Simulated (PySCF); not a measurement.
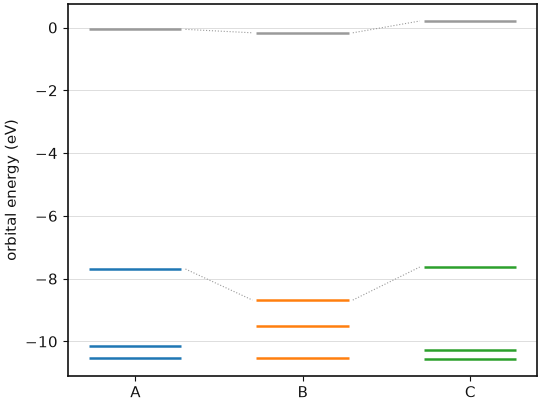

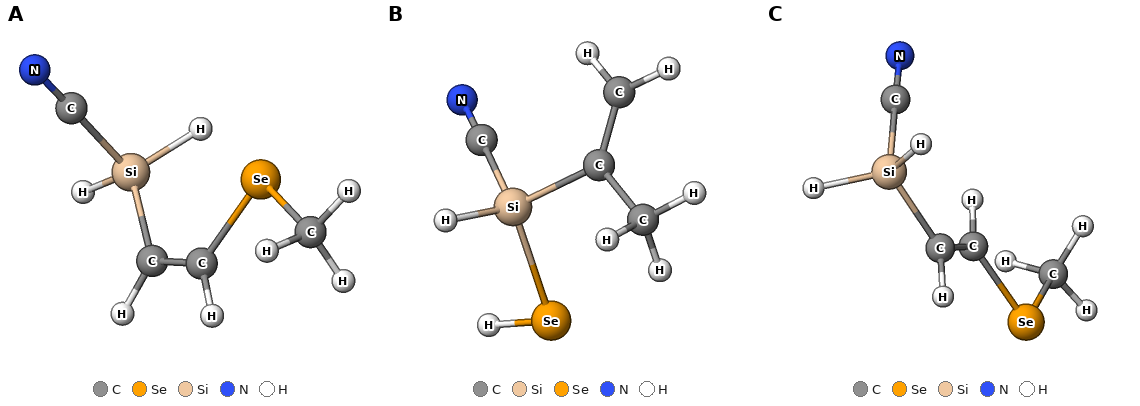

Related molecules: A is C₄H₇NSeSi, SMILES C[Se]/C=C\[SiH2]C#N; B is C₄H₇NSeSi, SMILES C=C(C)[Si@H]([SeH])C#N; C is C₄H₇NSeSi, SMILES C[Se]/C=C/[SiH2]C#N. Frontier orbital energies, CAM-B3LYP/def2-SVPD in PySCF, at a GFN2-xTB geometry (no frequency check); drawn are at most three filled levels and, in grey, the LUMO with any level within 0.03 eV of it; dotted lines join the HOMOs and the LUMOs.

> What does the change do to the frontier levels?

From A to B the HOMO falls by 0.99 eV and the LUMO falls by 0.11 eV, so the separation goes from 7.63 to 8.51 eV. From A to C the HOMO rises by 0.06 eV and the LUMO rises by 0.27 eV, so the separation goes from 7.63 to 7.84 eV.

Caveats, for all or some of the runs: empty levels above zero depend strongly on the basis; one conformer of a flexible molecule; spin-orbit coupling is left out, and with Se it can shift these levels and split any degenerate set; the tight-binding geometry is rougher than a DFT one and adds to the error.

Time and hardware: 3 timed runs behind this (TDDFT CAM-B3LYP/def2-SVPD; inputs of 14 atoms) took 1.7 min of wall time each, on one thread of Arm Neoverse N1. The hosts were shared with other jobs, which can slow a run.
